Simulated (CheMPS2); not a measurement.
**DMRG/STO-3G run of SiH2OF (SMILES O[SiH]F)**

What is the vertical ionisation energy of SiH2OF at DMRG/STO-3G? 

The calculation is run with CheMPS2 1.8.12.

4 further runs of the same task are left out: 4 set aside as unsound or not needed.

## Step 1: The molecule

The species is SiH2OF (5 atoms), meant as a doublet with charge 0. As SMILES, `O[SiH]F`. The coordinates come from a PBE0-D4/def2-TZVP relaxation. This is one conformer, not always the lowest.

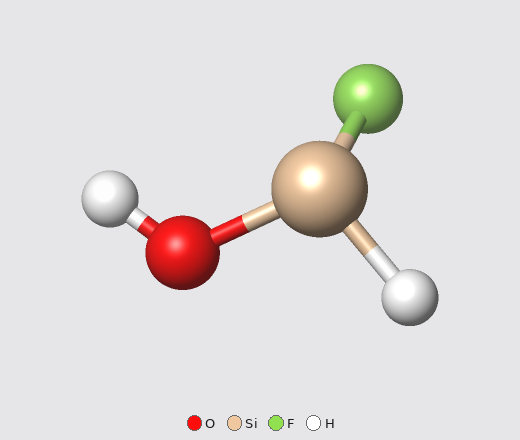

The structure, seen from a chosen angle (oxygen red, silicon light orange, fluorine green, hydrogen white).

## Step 2: A single-point energy at DMRG/STO-3G

The input, integrals.py:

```python
from pyscf import ao2mo, cc, dft, gto, mcscf, mp, scf
from pyscf.tools import fcidump

geom = """
O     -0.615200    -0.884600    -0.276300
Si     0.283900     0.245700     0.493100
F      0.207000     1.646500    -0.283100
H     -1.564500    -0.765100    -0.338000
H      1.688800    -0.242600     0.404400
"""
mol = gto.M(
    atom=geom,
    basis="sto-3g",
    spin=1,
    verbose=3,
)
print("nao: %d" % (mol.nao))
mf = scf.ROHF(mol)
mf.conv_tol = 1e-10
mf.max_cycle = 200
mf.kernel()
if not mf.converged:
    mf = mf.newton().run(mf.mo_coeff, mf.mo_occ)
print("E(HF): %.10f" % (mf.e_tot))
ref = scf.UHF(mol).run(mf.make_rdm1(), conv_tol=1e-10)
pt = mp.MP2(ref, frozen=7).run()
mycc = cc.CCSD(ref, frozen=7)
mycc.max_cycle = 150
mycc.kernel()
print("MP2 total energy: %.10f" % (pt.e_tot))
if mycc.converged:
    print(f"E(CCSD): {mycc.e_tot:.10f}")
    print(f"E(CCSD(T)): {mycc.e_tot + mycc.ccsd_t():.10f}")
ks = dft.UKS(mol, xc="m062x").set(conv_tol=1e-9, verbose=3).run(mf.make_rdm1())
if ks.converged:
    print("E(M06-2X): %.8f" % (ks.e_tot))
ks = dft.UKS(mol, xc="pbe").set(conv_tol=1e-9, verbose=3).run(mf.make_rdm1())
if ks.converged:
    print(f"E(PBE): {ks.e_tot:.8f}")
ks = dft.UKS(mol, xc="pbe0").set(conv_tol=1e-9, verbose=3).run(mf.make_rdm1())
if ks.converged:
    print("E(PBE0): %.8f" % (ks.e_tot))
ks = dft.UKS(mol, xc="camb3lyp").set(conv_tol=1e-9, verbose=3).run(mf.make_rdm1())
if ks.converged:
    print("E(CAM-B3LYP): %.8f" % (ks.e_tot))
ks = dft.UKS(mol, xc="r2scan").set(conv_tol=1e-9, verbose=3).run(mf.make_rdm1())
if ks.converged:
    print(f"E(r2SCAN): {ks.e_tot:.8f}")
occ_no, mo = mcscf.addons.make_natural_orbitals(mp.MP2(mf.to_uhf(), frozen=7).run())
mf.mo_coeff = mo
cas = mcscf.CASCI(mf, 14, 19)
h1, ecore = cas.get_h1eff()
fcidump.from_integrals("FCIDUMP", h1, cas.get_h2eff(), 14, 19, nuc=ecore, ms=1)
ci = mcscf.CASCI(mf, 14, (10, 9))
ci.fix_spin_(ss=0.75)
ci.fcisolver.conv_tol = 1e-10
ci.fcisolver.max_cycle = 200
ci.kernel()
print(f"E(FCI): {ci.e_tot:.10f}")
```

The input, dmrg.input:

```
FCIDUMP = FCIDUMP
GROUP = 0
MULTIPLICITY = 2
NELECTRONS = 19
IRREP = 0
EXCITATION = 0
SWEEP_STATES = 12, 25, 50, 100, 100
SWEEP_ENERGY_CONV = 1e-04, 1e-04, 1e-04, 1e-04, 1e-06
SWEEP_MAX_SWEEPS = 4, 2, 3, 3, 6
SWEEP_NOISE_PREFAC = 0.5, 0.05, 0.05, 0.005, 0.0
SWEEP_DVDSON_RTOL = 3e-04, 3e-04, 3e-04, 3e-04, 3e-05
NOCC = 0
NACT = 14
NVIR = 0
MOLCAS_FIEDLER = TRUE
PRINT_CORR = TRUE
TMP_FOLDER = .
```

Launch:

```bash
$ python integrals.py && chemps2 --file=dmrg.input
```

Log:

```text
$ python integrals.py
nao: 21
converged SCF energy = -458.614010717802
E(HF): -458.6140107178
converged SCF energy = -458.615018768043  <S^2> = 0.75467924  2S+1 = 2.0046738
E(UMP2) = -458.693481819825  E_corr = -0.0784630517825983
E(SCS-UMP2) = -458.698360716874  E_corr = -0.0833419488309646
E(UCCSD) = -458.7157694346569  E_corr = -0.100750666614057
MP2 total energy: -458.6934818198
E(CCSD): -458.7157694347
UCCSD(T) correction = -0.00403926194396848
E(CCSD(T)): -458.7198086966
converged SCF energy = -459.861368744797  <S^2> = 0.75205802  2S+1 = 2.002057
E(M06-2X): -459.86136874
converged SCF energy = -459.513451433835  <S^2> = 0.75051316  2S+1 = 2.0005131
E(PBE): -459.51345143
converged SCF energy = -459.585991749207  <S^2> = 0.75168315  2S+1 = 2.0016824
E(PBE0): -459.58599175
converged SCF energy = -459.762682321923  <S^2> = 0.75224055  2S+1 = 2.0022393
E(CAM-B3LYP): -459.76268232
converged SCF energy = -459.78423848257  <S^2> = 0.75111552  2S+1 = 2.0011152
E(r2SCAN): -459.78423848
E(UMP2) = -458.692539505277  E_corr = -0.0785287874748555
E(SCS-UMP2) = -458.697400468165  E_corr = -0.0833897503620669
CASCI E = -458.720634493849  E(CI) = -78.8046480423808  S^2 = 0.7500000
E(FCI): -458.7206344938

$ chemps2 --file=dmrg.input

Running chemps2 version 1.8.12 () with the following options:

[... 60 lines left out ...]
***     Maximum discarded weight = 0
[... 43 lines left out ...]
***     Minimum energy           = -458.688941539399
[... 15 lines left out ...]
***     Maximum discarded weight = 0.00121538634364088
[... 22 lines left out ...]
***     Maximum discarded weight during the last sweep     = 0.000944656708238247
[... 20 lines left out ...]
***     Minimum energy           = -458.710623111667
[... 21 lines left out ...]
***     Minimum energy           = -458.715993013535
[... 15 lines left out ...]
***     Maximum discarded weight = 0.000123929737768617
[... 20 lines left out ...]
***     Minimum energy           = -458.717621774107
[... 21 lines left out ...]
***     Minimum energy           = -458.719658198765
[... 15 lines left out ...]
***     Maximum discarded weight = 6.37988861511395e-05
[... 21 lines left out ...]
***     Maximum discarded weight = 6.45715587835082e-05
[... 22 lines left out ...]
***     Maximum discarded weight during the last sweep     = 6.48113000692548e-05
[... 83 lines left out ...]
   -0.000000    0.000003    0.000008    0.000011    0.000007    0.000015    0.000006    0.000018
    0.000003   -0.000002    0.000030    0.000024    0.000188    0.000156    0.000198    0.000139
    0.000008    0.000030   -0.000013    0.000386    0.000097    0.000221    0.000050    0.000639
[... 10 lines of this table left out ...]
    0.000033    0.000742    0.000776    0.000890    0.000494    0.001644    0.001948    0.002682

   Columns 9 to 14

    0.000015   -0.000011    0.000067    0.000034    0.000011    0.000033
    0.000317   -0.000239    0.000364    0.000336    0.000267    0.000742
    0.000884   -0.000377    0.001258    0.002391    0.000994    0.000776
[... 10 lines of this table left out ...]
    0.001318   -0.002100    0.002492    0.002049    0.003549   -0.000084

--------------------------------------------------------
Two-orbital mutual information = 0.5 * ( s1(i) + s1(j) - s2(i,j) ) * ( 1 - delta(i,j) )
Hamiltonian index order is used!

   Columns 1 to 8

    0           0.000015    0.000074    0.000082    0.000019    0.000063    0.000012    0.000080
    0.000015    0           0.000088    0.000050    0.000381    0.000264    0.000444    0.000371
    0.000074    0.000088    0           0.000655    0.000104    0.000337    0.000053    0.001034
[... 10 lines of this table left out ...]
    0.000076    0.001674    0.001514    0.001678    0.001069    0.013805    0.009843    0.020017

   Columns 9 to 14

    0.000127    0.000079    0.000617    0.000153    0.000021    0.000076
    0.000723    0.000745    0.001044    0.001783    0.001697    0.001674
    0.001908    0.001828    0.004072    0.006442    0.002204    0.001514
[... 10 lines of this table left out ...]
    0.002512    0.007185    0.004075    0.003341    0.009465    0

--------------------------------------------------------
```

It took 53 s on 1 thread of Intel Xeon 6975P-C (Granite Rapids), shared host; peak memory 0.56 GiB.

## Step 3: The singlet cation: a single-point energy at DMRG/STO-3G

The input, integrals.py:

```python
from pyscf import ao2mo, cc, dft, gto, mcscf, mp, scf
from pyscf.tools import fcidump

geom = """
O     -0.615200    -0.884600    -0.276300
Si     0.283900     0.245700     0.493100
F      0.207000     1.646500    -0.283100
H     -1.564500    -0.765100    -0.338000
H      1.688800    -0.242600     0.404400
"""
mol = gto.M(
    atom=geom,
    basis="sto-3g",
    charge=1,
    spin=0,
    verbose=4,
    max_memory=2000,
)
print("basis functions                = %d" % (mol.nao))
mf = scf.RHF(mol)
mf.conv_tol = 1e-10
mf.max_cycle = 200
mf.kernel()
if not mf.converged:
    mf = mf.newton().run(mf.mo_coeff, mf.mo_occ)
print(f"reference energy               = {mf.e_tot:.10f}")
ref = mf
pt = mp.MP2(ref, frozen=7).run()
mycc = cc.CCSD(ref, frozen=7)
mycc.max_cycle = 150
mycc.kernel()
print("MP2 total energy               = %.10f" % (pt.e_tot))
if mycc.converged:
    print(f"E(CCSD)                        = {mycc.e_tot:.10f}")
    print(f"CCSD(T) total energy           = {mycc.e_tot + mycc.ccsd_t():.10f}")
    print("T1 diagnostic                  = %.4f" % (mycc.get_t1_diagnostic()))
ks = dft.RKS(mol, xc="m062x").set(conv_tol=1e-9, verbose=3).run()
if ks.converged:
    print("E(M06-2X)                      = %.8f" % (ks.e_tot))
ks = dft.RKS(mol, xc="pbe").set(conv_tol=1e-9, verbose=3).run()
if ks.converged:
    print(f"E(PBE)                         = {ks.e_tot:.8f}")
ks = dft.RKS(mol, xc="pbe0").set(conv_tol=1e-9, verbose=3).run()
if ks.converged:
    print(f"E(PBE0)                        = {ks.e_tot:.8f}")
ks = dft.RKS(mol, xc="camb3lyp").set(conv_tol=1e-9, verbose=3).run()
if ks.converged:
    print(f"E(CAM-B3LYP)                   = {ks.e_tot:.8f}")
ks = dft.RKS(mol, xc="r2scan").set(conv_tol=1e-9, verbose=3).run()
if ks.converged:
    print("E(r2SCAN)                      = %.8f" % (ks.e_tot))
occ_no, mo = mcscf.addons.make_natural_orbitals(cc.CCSD(mf, frozen=7).run())
mf.mo_coeff = mo
cas = mcscf.CASCI(mf, 14, 18)
h1, ecore = cas.get_h1eff()
fcidump.from_integrals("FCIDUMP", h1, cas.get_h2eff(), 14, 18, nuc=ecore, ms=0)
```

The input, dmrg.input:

```
FCIDUMP = FCIDUMP
GROUP = 0
MULTIPLICITY = 1
NELECTRONS = 18
IRREP = 0
EXCITATION = 0
SWEEP_STATES = 50, 100, 100
SWEEP_ENERGY_CONV = 1e-05, 1e-05, 1e-07
SWEEP_MAX_SWEEPS = 4, 3, 6
SWEEP_NOISE_PREFAC = 0.05, 0.005, 0.0
SWEEP_DVDSON_RTOL = 3e-04, 3e-04, 3e-05
NOCC = 0
NACT = 14
NVIR = 0
MOLCAS_FIEDLER = TRUE
PRINT_CORR = TRUE
TMP_FOLDER = .
```

Launch:

```bash
$ python integrals.py && chemps2 --file=dmrg.input
```

Log:

```text
$ python integrals.py

[INPUT] verbose = 4
[INPUT] num. atoms = 5
[INPUT] num. electrons = 32
[INPUT] charge = 1
[INPUT] spin (= nelec alpha-beta = 2S) = 0
[INPUT] symmetry False subgroup None
[INPUT] Mole.unit = angstrom
[INPUT] Symbol           X                Y                Z      unit          X                Y                Z       unit  Magmom
[INPUT]  1 O     -0.615200000000  -0.884600000000  -0.276300000000 AA   -1.162559511832  -1.671651729790  -0.522131328217 Bohr   0.0
[INPUT]  2 Si     0.283900000000   0.245700000000   0.493100000000 AA    0.536493246764   0.464305708806   0.931823952023 Bohr   0.0
[INPUT]  3 F      0.207000000000   1.646500000000  -0.283100000000 AA    0.391173307785   3.111434064096  -0.534981465864 Bohr   0.0
[INPUT]  4 H     -1.564500000000  -0.765100000000  -0.338000000000 AA   -2.956476521882  -1.445829457905  -0.638727430103 Bohr   0.0
[INPUT]  5 H      1.688800000000  -0.242600000000   0.404400000000 AA    3.191369479165  -0.458447557819   0.764205244774 Bohr   0.0

nuclear repulsion = 110.136766961303
number of shells = 13
number of NR pGTOs = 63
number of NR cGTOs = 21
basis = sto-3g
ecp = {}
CPU time:         0.32
basis functions                = 21

[... 45 lines left out ...]
converged SCF energy = -458.409396683276
[... 44 lines left out ...]
CCSD(T) total energy           = -458.5672956005
[... 54 lines left out ...]
converged SCF energy = -459.595744165
[... 139 lines left out ...]
***     Minimum energy           = -458.562260377158
[... 15 lines left out ...]
***     Maximum discarded weight = 0.000263385730372481
[... 21 lines left out ...]
***     Minimum energy           = -458.565918069313
[... 21 lines left out ...]
***     Minimum energy           = -458.567580834276
[... 15 lines left out ...]
***     Maximum discarded weight = 7.72266656411218e-05
[... 20 lines left out ...]
***     Minimum energy           = -458.568077703264
[... 21 lines left out ...]
***     Minimum energy           = -458.568079391291
[... 15 lines left out ...]
***     Maximum discarded weight = 8.26703824272071e-05
[... 22 lines left out ...]
***     Maximum discarded weight during the last sweep     = 8.27392685875931e-05
[... 83 lines left out ...]
   -0.000000    0.000006    0.000011    0.000027    0.000027    0.000008    0.000026    0.000063
    0.000006   -0.000004    0.000059    0.000105    0.000177    0.000268    0.000128    0.000129
    0.000011    0.000059   -0.000017    0.000385    0.000499    0.000073    0.000424    0.001865
[... 10 lines of this table left out ...]
    0.000052    0.000702    0.000577    0.001719    0.004415    0.001591    0.003437    0.003088

   Columns 9 to 14

    0.000024    0.000111    0.000087    0.000040    0.000036    0.000052
    0.001163    0.000723    0.000806    0.000557    0.000318    0.000702
    0.000304    0.001328    0.001249    0.004043    0.000171    0.000577
[... 10 lines of this table left out ...]
    0.002080    0.006230    0.002094    0.002184    0.004551   -0.000187

--------------------------------------------------------
Two-orbital mutual information = 0.5 * ( s1(i) + s1(j) - s2(i,j) ) * ( 1 - delta(i,j) )
Hamiltonian index order is used!

   Columns 1 to 8

    0           0.000017    0.000099    0.000099    0.000103    0.000012    0.000081    0.000505
    0.000017    0           0.000140    0.000161    0.000236    0.000804    0.000210    0.000192
    0.000099    0.000140    0           0.000674    0.000712    0.000071    0.000489    0.004516
[... 10 lines of this table left out ...]
    0.000096    0.001508    0.000759    0.004588    0.009833    0.015502    0.008281    0.007237

   Columns 9 to 14

    0.000047    0.000413    0.000779    0.000058    0.000053    0.000096
    0.002801    0.002033    0.001277    0.000937    0.002336    0.001508
    0.000328    0.003029    0.003509    0.009785    0.000171    0.000759
[... 10 lines of this table left out ...]
    0.005396    0.009727    0.002540    0.003080    0.012463    0

--------------------------------------------------------
```

Wall time 30 s (1 thread of Intel Xeon 6975P-C (Granite Rapids), shared host); peak memory 0.21 GiB.

## Step 4: Summary of results

At DMRG/STO-3G, 7 core orbitals frozen:

```
                                          quantity          value
                  run 1, DMRG/STO-3G: total energy  -458.71990 Eh
                      singlet cation: total energy  -458.56808 Eh
    singlet cation: T1 diagnostic of the CCSD step          0.032
vertical ionisation energy (to the singlet cation)       4.131 eV
```

What this shows: Removing an electron at fixed nuclei costs 4.13 eV (95 kcal/mol). Only the singlet of the ionised species was computed; a triplet could lie lower. In a minimal basis such a difference can be off by several eV, whatever the method. The T1 diagnostic (singlet cation) of 0.032 is above the customary mark for such species, so a single reference may not serve.
